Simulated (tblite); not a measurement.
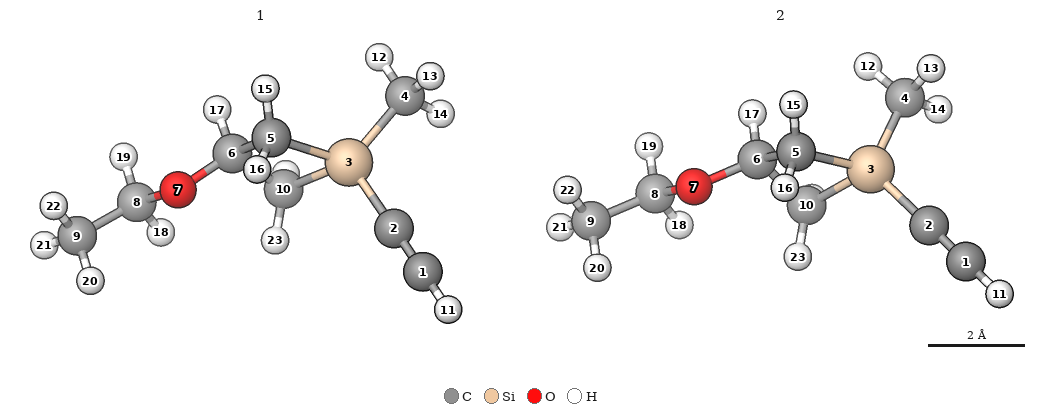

Two geometries of C$_{8}$H$_{14}$OSi, drawn at one scale. One is the start of a relaxation, the other its converged end. Style: ball-and-stick. Shown at a tilt.

Method: GFN2-xTB geometry optimisation, gas phase (tblite). 

> Which geometry has the lower energy?

Structure 1 is the relaxed one. Over 126 geometry steps the energy falls by 0.411 eV. The largest move after the best rigid fit is that of an H atom, 0.73 Å. Largest moves by element: H 0.73 Å, C 0.53 Å, Si 0.17 Å, O 0.11 Å. Some distances before and after: C–Si 1.827 → 1.899 Å, C–Si 1.864 → 1.913 Å, C–O 1.452 → 1.405 Å, C–C 1.575 → 1.539 Å. Among the angles between lasting bonds that change: C–Si–C 111.8° → 117.8°, C–C–H 114.4° → 109.3°, C–C–C 95.4° → 100.3°. Cost: 4.5 s on 1 thread of Intel(R) Xeon(R) Processor @ 2.50GHz, on a shared host.
